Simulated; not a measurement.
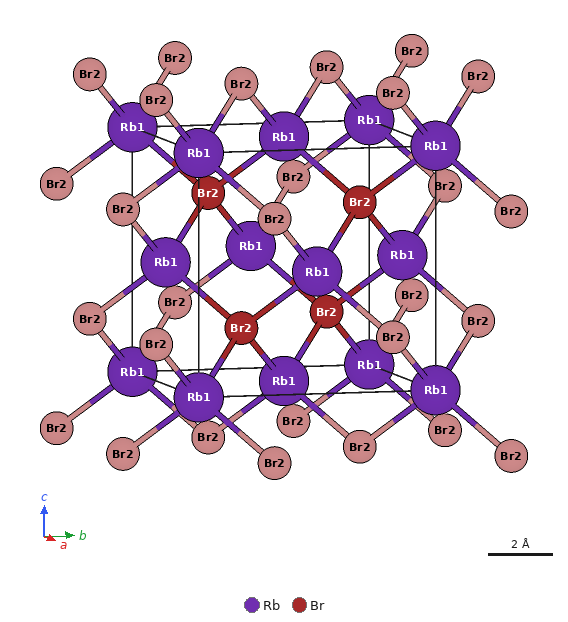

Figure 1. The input geometry (ball-and-stick view of the cell 4 times as large as that of the calculation, set on its symmetry axes, seen slightly off an axis; neighbours outside the cell are drawn fainter; atoms are numbered from 1 in the order of the input). An atom can appear more than once, as a periodic image. Near neighbours in the periodic cell (some may lie outside the picture): Rb has 4 Br at 3.35 Å; Br has 4 Rb at 3.35 Å.

Run report: RbBr, single-point calculation

RbBr (F-43m, 2 atoms in the cell), computed with DFT, HSE06, plane waves, PAW, no spin polarisation (unnamed code).

The structure was built on a prototype by a generator. The geometry comes from this level: r2SCAN. Figures and captions count atoms from 1; the log counts them from 0 in places.

## Input file
```yaml
crystal:
  lattice:
    - [0.0, 3.8694968646, 3.8694968646]
    - [3.8694968646, 0.0, 3.8694968646]
    - [3.8694968646, 3.8694968646, 0.0]
  atoms:
    - { symbol: Rb, position: [0.0, 0.0, 0.0] }
    - { symbol: Br, position: [0.25, 0.25, 0.25] }
kpoints:
  mp_grid: { grid: [4, 4, 4] }
  band_path:
    path:
      - [0.0, 0.0, 0.0]
      - [-0.5, -0.5, 0.0]
      - [-0.375, -0.375, 0.25]
      - [-0.375, 0.0, 0.375]
      - [0.0, 0.0, 0.5]
      - [-0.5, -0.25, 0.25]
      - [0.0, 0.5, 0.5]
    npoints: 1
hamiltonian:
  xc: hse06
scf:
  occupations: { method: fixed }
  n_extra_bands: 4
output:
  forces: true
  stress: true
  eigenvalues: true
```

Launch command:
```bash
dft run input.yaml --threads 4 --pin off --max-ram 3686MiB --backend cpu --events-out ev --progress --plain --runs-dir out
```

## The program's output
```
Warning: output.stress: scf.convergence.dr2_threshold = 1e-7 eV (the SCF's general default) is looser than the 2e-10 eV advised for a printed stress (1e-10 eV for each atom of the cell: 2). What an SCF threshold leaves in a stress goes as its square root, and in the free energy as the threshold itself, and one threshold admits the most on a small cell: of the crystals measured, under no hybrid functional and no lock of the moments, on runs that ended without the residual-converged pass, on stresses that held no estimate of that error, the worst erred by over 100 MPa in a component at 1e-7 eV an atom and by under 5 at 1e-10. Set scf.convergence.dr2_threshold to 2e-10 eV or tighter. The threshold is an SCF's pass mark: one that does not reach it within its budget of iterations ends unconverged, or closes short of it on a stop that the run arms, and scf.convergence.dr2_threshold's page says what that costs each kind of run
Warning: output.stress: scf.exx.energy_threshold = 1e-6 eV is looser than the 2e-8 eV advised for a stress under a hybrid functional (1e-8 eV for each atom of the cell: 2). Every SCF of the exchange loop can meet its threshold on dr2 while the loop round them stops early: no threshold on dr2 bounds what that leaves in the stress. Set scf.exx.energy_threshold to 2e-8 eV or tighter. The threshold is the loop's pass mark: a loop that does not reach it within its budget of cycles ends unconverged, and scf.exx.energy_threshold's page has the law
scf.n_extra_bands = 4 over 8 filled bands (N_el = 16.0): the run solves 12 bands
Engine: dft, aarch64-unknown-linux-gnu
Pseudopotentials: kind: paw
Pseudopotential: Rb, paw, valence charge 9, recommended cutoff 420 eV (normal), Rb.paw
Pseudopotential: Br, paw, valence charge 7, recommended cutoff 420 eV (normal), Br.paw
Functional definition: HSE06
  parameter a = 0.25
  parameter omega = 0.11/bohr
  exchange = pbe_x - a*pbe_x_sr(omega) + a*exact_x_sr(omega)
  correlation = pbe_c
davidson cushion auto → on  (no smearing: the cushion is to keep the highest requested band from converging to the state above it; pin scf.eigensolver.cushion to override)
Crystal: 2 atoms, lattice volume = 115.876 Å³
Basis set: ecut = 420 eV, 2229 PW (Γ), exchange–correlation on 80×80×80 points (8 copies of the dense FFT grid, shifted against one another)
Bands: 12, of which v1, the nominal top of the filled ones, is band 8 counted from 1 (7 counted from 0)
Symmetry: 24 space group operations
Space group: F-43m (ITA 216), of the structure as read, at distance tolerance 4.9e-5 Å
k-points: 8 of 64 (time reversal used)
Non-local potential: Rb, projectors of the file, l = 0: 3, l = 1: 2, l = 2: 2
Non-local potential: Br, projectors of the file, l = 0: 2, l = 1: 2, l = 2: 2
PAW form: soft (Blöchl's): semilocal exchange-correlation on the pseudo side does not see the compensation charge
PAW frozen core: Rb, regenerated for the run's functional, and the local potential with it (the file was generated under x = pbe(κ = 0.804, μ = 0.2195149727645171), c = pbe(β = 0.06672455060314922))
PAW frozen core: Br, regenerated for the run's functional, and the local potential with it (the file was generated under x = pbe(κ = 0.804, μ = 0.2195149727645171), c = pbe(β = 0.06672455060314922))
PAW one-centre angular grid: Rb, 110 points (default); XC on 64 Gauss nodes
PAW one-centre angular grid: Br, 110 points (default); XC on 64 Gauss nodes
Initial density: superposition of atomic densities (neutral atoms: chi_scale 0, normalization atom), corrected by the library's trained network
Initial wavefunctions: pseudopotential atomic-orbital guess
Functional: x = pbe(κ = 0.804, μ = 0.2195149727645171), c = pbe(β = 0.06672455060314922), warm-up for x = pbe(κ = 0.804, μ = 0.2195149727645171) + 0.25 (exact − pbe) at short range (hse, ω = 0.20786987370883472 Å⁻¹), c = pbe(β = 0.06672455060314922); HSE06 as pw.x's `hse` composes it (authors' and Libxc's form: `xc: wpbeh`)
SCF iter   1: F=—  HF=-6053.879280 eV  |F-HF|=—  |Δ(HF+E_count)|=         —  Δρ=1.14e-3  dr2=2.38e-3  ethr=1.77e-3  ⟨swp⟩=10.8  Hψ=533  notcnv=0
preconditioner: auto → none  [insulator: Δε(μ)=4.025 eV  Ē_g=12.640 eV  n_scr=14 (ndim 8)  ℏωp=12.9 eV  f_vac=0.313]
iter 2 solved again at ethr=6.65e-7 eV; its pass at ethr=1.49e-5 eV (dr2=1.06e-4 eV) is discarded
SCF iter   2: F=-6053.878708 eV  HF=-6053.878733 eV  |F-HF|=2.50e-5  |Δ(HF+E_count)|=   5.47e-4  Δρ=3.06e-4  dr2=1.06e-4  ethr=6.65e-7  ⟨swp⟩=3.5  Hψ=596  notcnv=0  defer=1
SCF 1 stopped early in 2 iterations: F = -6053.878708 eV  dr2 = 1.06e-4
  greatest PAW one-centre occupation: 0.973 electrons in one spin orbital (limit 2), on the Rb atom at site 0 (counted from 0), in its partial waves of l = 0
Initial density: handed on by an earlier stage of this run
Initial wavefunctions: those handed on with the density
Functional: x = pbe(κ = 0.804, μ = 0.2195149727645171) + 0.25 (exact − pbe) at short range (hse, ω = 0.20786987370883472 Å⁻¹), c = pbe(β = 0.06672455060314922); HSE06 as pw.x's `hse` composes it (authors' and Libxc's form: `xc: wpbeh`)
Exchange kernel: α = 0.2500, screened, ω = 0.2079 Å⁻¹, Wigner–Seitz truncation, v(0) = 1045.9011 eV·Å³, q-mesh 4×4×4, nearest image of the exchange supercell L = 21.89 Å, pair-density grid 20×20×20, without the augmentation charges, whose exchange is taken in its separable form by FFT convolution over the k-point mesh (sized by the pseudopotential files, 30×30×30 at the most), smooth part of the exact exchange by density-matrix convolution
Frozen-core exchange: fock
SCF iter   1: F=—  HF=-6058.370499 eV  |F-HF|=—  |Δ(HF+E_count)|=         —  Δρ=2.26e-3  dr2=6.97e-3  ethr=6.60e-6  ⟨swp⟩=7.2  Hψ=496  notcnv=0
preconditioner: auto → none  [insulator: Δε(μ)=5.238 eV  Ē_g=14.271 eV  n_scr=14 (ndim 8)  ℏωp=12.9 eV  f_vac=0.310]
SCF iter   2: F=—  HF=-6058.368186 eV  |F-HF|=—  |Δ(HF+E_count)|=   2.31e-3  Δρ=9.77e-4  dr2=7.96e-4  ethr=6.60e-6  ⟨swp⟩=4.0  Hψ=299  notcnv=0
SCF iter   3: F=—  HF=-6058.369721 eV  |F-HF|=—  |Δ(HF+E_count)|=   1.53e-3  Δρ=3.95e-4  dr2=1.90e-4  ethr=3.99e-6  ⟨swp⟩=3.8  Hψ=293  notcnv=0
SCF iter   4: F=—  HF=-6058.369655 eV  |F-HF|=—  |Δ(HF+E_count)|=   6.54e-5  Δρ=6.60e-5  dr2=5.92e-6  ethr=1.14e-6  ⟨swp⟩=3.0  Hψ=258  notcnv=0
SCF iter   5: F=-6058.369667 eV  HF=-6058.369667 eV  |F-HF|=4.18e-7  |Δ(HF+E_count)|=   1.20e-5  Δρ=1.81e-5  dr2=7.79e-7  ethr=2.97e-8  ⟨swp⟩=4.6  Hψ=333  notcnv=0
SCF 2 stopped early in 5 iterations: F = -6058.369667 eV  dr2 = 7.79e-7
hybrid outer 1: dexx = +2.189e-3 eV, tail = 8.04e-6 eV
Exchange kernel: α = 0.2500, screened, ω = 0.2079 Å⁻¹, Wigner–Seitz truncation, v(0) = 1045.9011 eV·Å³, q-mesh 4×4×4, nearest image of the exchange supercell L = 21.89 Å, pair-density grid 20×20×20, without the augmentation charges, whose exchange is taken in its separable form by FFT convolution over the k-point mesh (sized by the pseudopotential files, 30×30×30 at the most), smooth part of the exact exchange by density-matrix convolution
Frozen-core exchange: fock
SCF iter   1: F=—  HF=-6058.369907 eV  |F-HF|=—  |Δ(HF+E_count)|=         —  Δρ=1.73e-5  dr2=1.44e-7  ethr=2.51e-7  ⟨swp⟩=3.2  Hψ=263  notcnv=0
preconditioner: auto → none  [insulator: Δε(μ)=5.172 eV  Ē_g=14.243 eV  n_scr=14 (ndim 8)  ℏωp=12.9 eV  f_vac=0.320]
SCF iter   2: F=—  HF=-6058.369907 eV  |F-HF|=—  |Δ(HF+E_count)|=   4.11e-9  Δρ=6.34e-6  dr2=2.03e-8  ethr=7.11e-10  ⟨swp⟩=4.4  Hψ=328  notcnv=0
SCF iter   3: F=-6058.369907 eV  HF=-6058.369907 eV  |F-HF|=2.64e-9  |Δ(HF+E_count)|=   3.99e-9  Δρ=1.77e-6  dr2=5.67e-9  ethr=1.08e-10  ⟨swp⟩=3.2  Hψ=290  notcnv=0
SCF 3 converged in 3 iterations: F = -6058.369907 eV  dr2 = 5.67e-9
  Residual-converged pass: ⟨swp⟩=3.0  Hψ=247  notcnv=0  max |occ|·‖R‖ = 2.3e-6 eV (tolerance 2.4e-6 eV)  dr2=5.69e-9  dr2_onsite=1.79e-10  max |Δocc| = 0.0e0
```

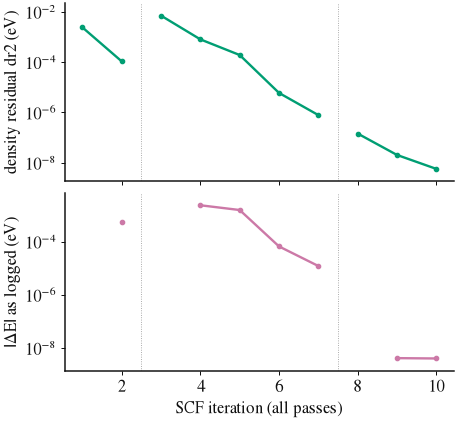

Figure 2. Convergence of the self-consistent field: density residual dr2 and size of the energy change against the SCF iteration. The run starts with a semilocal functional; after that each stretch between dotted lines is one SCF of the hybrid functional between two exact rebuilds of the exchange operator by the outer loop. Early passes are stopped at a loose threshold. The passes take 2, 5 and 3 iterations.

```
hybrid outer 2: dexx = +1.049e-7 eV, tail = 1.43e-8 eV, Δε = 1.11e-3 eV (about 4.33e-5 eV left of the loop's levels)
NSCF: frozen V_eff on 7 k-points
hybrid SCF converged: 2 outer / 8 inner (+2 warm-up), last move |dexx| = 1.05e-7 eV, tail = 1.43e-8 eV
Stability not checked: this state was not tested for a lower state beside it, because the functional holds exact exchange (a hybrid, or Hartree-Fock), whose exchange loop this test does not read (fock_operator; see scf.lower_state_search)
Free energy (F): -6058.369907 eV
Frozen-core exchange: fock
Harris-Foulkes:  -6058.369907 eV  (|F-HF|=2.64e-9)
Internal energy: -6058.369907 eV  (E = F + TS)
E sigma→0 (E₀):  -6058.369907 eV
Fermi energy:    -1.863220 eV
--- Per-component energies (eV) ---
  E_band       = -164.250203
  E_kinetic    = 326.645460
  E_local      = -1006.470005  (includes V_loc(G=0)·N_el)
  E_nonlocal   = 242.338052
  E_hartree    = 293.157765
  E_xc         = -313.922396
  E_vxc        = -193.369713  (∫ρ·V_xc dr)
  E_exx        = -33.262067  (= α·E_x^exact, valence–valence)
  E_paw        = -4917.613255  (= ΣΔE_a)
  E_vpaw       = -53.183951  (= ΣTr[D̂ρ^β])
  E_aug_tail   = -0.000001  (compensation charges beyond the density's cutoff)
  E_ewald      = -648.511140
  E_core_change = -0.732320  (= ΣΔE_core)
  E_smearing   = -0.000000  (= −TS)
  E_closure    = -0.000000  (closes the sum)
  Σ components = -6058.369907   (vs F -6058.369907, Δ=9.09e-13)
--- Forces (eV/Å), atoms counted from 1 ---
  atom   1  Rb     0.00000000    -0.00000000     0.00000000
  atom   2  Br    -0.00000000     0.00000000     0.00000000
  max |Σ_I F_I| component: 5.09e-17 eV/Å
--- Stress (GPa, compression-positive) ---
        0.070227      -0.000000      -0.000000
       -0.000000       0.070227       0.000000
       -0.000000       0.000000       0.070227
  P = ⅓ Tr σ = 0.0702 GPa (0.702 kbar)
--- Band table (eV; the first three rows and the last of 8) ---
  k-point 0: bands = ["-28.1520", "-14.7197", "-11.0888", "-11.0888", "-11.0888", "-1.9515", "-1.9515", "-1.9515", "3.3091", "7.6044", "7.6044", "8.5338"]
  k-point 1: bands = ["-28.1507", "-14.7428", "-11.0957", "-11.0957", "-11.0620", "-2.0731", "-1.9277", "-1.9277", "4.1244", "7.1916", "7.1916", "7.4989"]
  k-point 2: bands = ["-28.1495", "-14.7654", "-11.1026", "-11.1026", "-11.0369", "-2.1601", "-1.9049", "-1.9049", "5.5699", "5.7175", "7.1703", "7.1703"]
  k-point 7: bands = ["-28.1487", "-14.7798", "-11.1330", "-11.1223", "-10.9786", "-2.1217", "-2.0047", "-1.8642", "5.2896", "5.9982", "7.7911", "7.8473"]
```

## File bands.tsv
```
# k_distance	band_0	band_1	band_2	band_3	band_4	band_5	band_6	band_7	band_8	band_9	band_10	band_11
# fermi_ev = -1.863220
# lock_threshold_ev = 1e-6
# [0, 0, 0] at k_distance = 0.000000
# [-0.5, -0.5, 0] at k_distance = 0.811887
# [-0.375, -0.375, 0.25] at k_distance = 1.098932
# [-0.375, 0, 0.375] at k_distance = 1.596109
# [0, 0, 0.5] at k_distance = 2.093286
# [-0.5, -0.25, 0.25] at k_distance = 2.667376
# [0, 0.5, 0.5] at k_distance = 3.575093
# levels_relative_to = fermi_ev
# free_energy_ev = -6058.369907
# largest_residual_norms_ev = 3.340e-4 1.752e-4 4.331e-4 4.544e-4 3.611e-4 6.373e-4 1.276e-3 1.269e-3 1.525e-3 1.863e-3 2.839e-3 4.044e-3
0.000000	-26.288733	-12.856492	-9.225535	-9.225535	-9.225535	-0.088275	-0.088275	-0.088275	5.172283	9.467634	9.467634	10.397038
0.811887	-26.285510	-12.916829	-9.258655	-9.258655	-9.126141	-0.395089	0.000000	0.000000	7.004258	7.866263	9.736100	10.323817
1.098932	-26.285578	-12.915402	-9.270648	-9.252453	-9.121701	-0.304490	-0.083157	-0.011012	7.151336	7.908438	9.296952	9.517080
1.596109	-26.285578	-12.915402	-9.270648	-9.252453	-9.121701	-0.304490	-0.083157	-0.011012	7.151336	7.908438	9.296952	9.517080
2.093286	-26.286313	-12.902195	-9.239336	-9.239336	-9.173652	-0.296904	-0.041631	-0.041631	7.433114	7.580764	9.033475	9.033475
2.667376	-26.285509	-12.916550	-9.269733	-9.259122	-9.115429	-0.258480	-0.141502	-0.000982	7.152803	7.861398	9.654361	9.710533
3.575093	-26.285510	-12.916829	-9.258655	-9.258655	-9.126141	-0.395089	0.000000	0.000000	7.004258	7.866263	9.736100	10.323818
```

## Key numbers

| quantity | value |
| --- | --- |
| outcome | converged |
| space group (tolerance 0.01 Å) | F-43m (216) |
| electrons treated | 16 |
| free energy | −6058.3699 eV |
| Fermi energy | −1.863 eV |
| gap on the k-point mesh | 5.17 eV |
| pressure | 0.07 GPa |
| largest force (length of the vector) | under 0.001 eV/Å |
| hardware | 4 threads of Arm Neoverse V1, 24 GiB of memory available, shared host |
| wall time | 18 s (CPU time 65 s) |
| peak memory | 1.1 GiB |

## Notes

Warnings of the run: the exchange loop's threshold is looser than advised for the stress; the SCF threshold is looser than advised for the printed stress.
